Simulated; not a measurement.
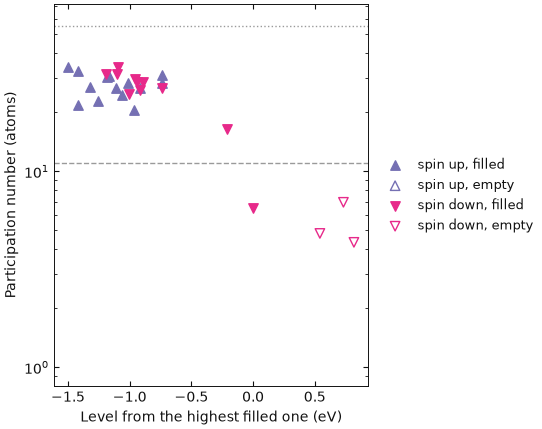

Levels near the gap of a 55-atom cell against the number of atoms over which each spreads (dotted: all atoms; dashed: a fifth of them). Host ZnAl₂O₄ with Ga on a site of Al and a vacancy of Al.

System: Zn8Al14O32Ga (defect cell), 55 atoms in the cell; a = 8.09 Å, b = 8.09 Å, c = 8.09 Å, α = 90.00°, β = 90.00°, γ = 90.00°.

DFT, HSE06, PAW, plane waves, one k point, (0.25, 0.25, 0.25), 420 eV cutoff.

Which of these levels are localised (under the dashed line)?

4 of the 28 levels shown spread over less than a fifth of the cell: 0.00 eV (spin down, filled, over about 6 atoms, mostly O), 0.54 eV (spin down, empty, over about 5 atoms, mostly O), 0.73 eV (spin down, empty, over about 7 atoms, mostly O) and 0.82 eV (spin down, empty, over about 4 atoms, mostly O).

What is the spin state?

The cell's moment is 3.0 μB.

One k point in a finite cell, so levels carry errors of tenths of an eV.

Cost: a run of the HSE06 single point behind this (55 atoms in its input) took 7 min (wall time) on 8 threads of Intel Xeon Platinum 8259CL. The host was shared with other jobs. The program was a development build.
